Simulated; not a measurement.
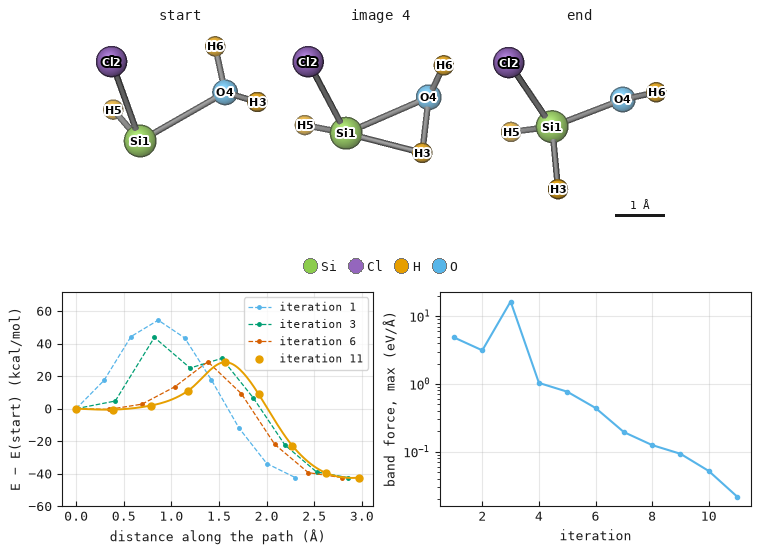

NEB run on SiH$_{3}$OCl. Images are numbered from 0 (start) to 8 (end). The plot follows the band through its iterations. The picture is a ball-and-stick view, seen from a free direction.

The calculation used RKS B3LYP-D4/cc-pVDZ.

Input
```yaml
crystal:
  periodic: [false, false, false]
  atoms:
    - {symbol: Si, position_ang: [-0.695792, 0.769798, 0.713718]}
    - {symbol: Cl, position_ang: [0.606374, 1.820540, -0.640463]}
    - {symbol: H, position_ang: [1.017367, -1.108148, 0.767031]}
    - {symbol: O, position_ang: [0.233392, -0.995848, 0.216227]}
    - {symbol: H, position_ang: [-1.706810, 0.401217, -0.362227]}
    - {symbol: H, position_ang: [0.545469, -0.887560, -0.694187]}
basis:
  gaussian: {orbitals: cc-pVDZ}
hamiltonian: {xc: {name: B3LYP}, dispersion: d4}
neb:
  images: 7
  climbing: true
  max_iterations: 60
  initial_path: idpp
  spring: 10.0
  final_atoms:
    - {symbol: Si, position_ang: [-0.258886, 0.170953, 0.239063]}
    - {symbol: Cl, position_ang: [0.557048, 1.935763, -0.426849]}
    - {symbol: H, position_ang: [0.270716, -0.030927, 1.607152]}
    - {symbol: O, position_ang: [0.117774, -1.069412, -0.753543]}
    - {symbol: H, position_ang: [-1.727882, 0.289701, 0.208781]}
    - {symbol: H, position_ang: [1.041229, -1.296078, -0.874504]}
```

Command:
```bash
dft run in.yaml --threads 2 --pin off --events-out ev --progress --plain --max-ram 4352MiB
```

> Judge this run.

The run is converged, with reservations. The band converged in 11 iterations. The largest component of the band force went from 4.8 to 0.022 eV/Å. The climbing image converged on the top of the path. Its curvatures weren't checked. The largest force component is 0.63 eV/Å at the start and 1.05 eV/Å at the end; unless such forces sit on atoms held in place, that end is no minimum, and the barrier measured from it can be far off. The first iteration put the highest image at 54.4 kcal/mol. The highest point, image 4, lies 28.6 kcal/mol above the start and 70.9 kcal/mol above the end; the end is at −42.4 kcal/mol relative to the start.

The run behind this (6 atoms in its input) took 90 s of wall time on 2 threads of Arm Neoverse V2. The host was shared, so the time is rough. The program was a development build.
